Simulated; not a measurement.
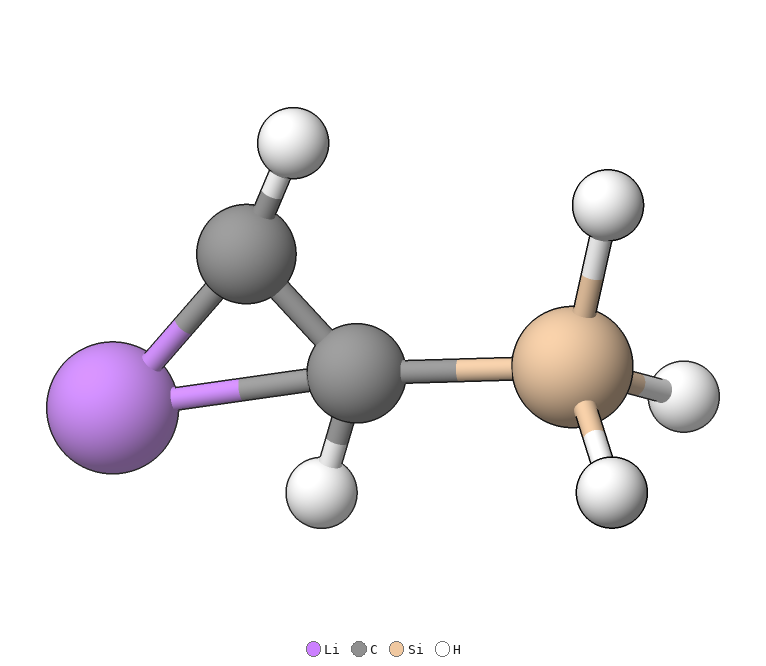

The geometry was computed by an optimisation with PBE0-D4/def2-TZVP. No frequency run is at hand to confirm it as a minimum. Level of theory: RKS PBE0-D4/def2-TZVP.

Estimate the dispersion correction.

Answer. −13.7 kJ/mol.

Estimate the dipole moment.

Answer. 5.24 D.

Cost: the PBE0-D4/def2-TZVP relaxation behind this (9 atoms in its input) took 76 s of wall time on 2 threads of Arm Neoverse V1. The host was shared with other jobs. The program was a development build.
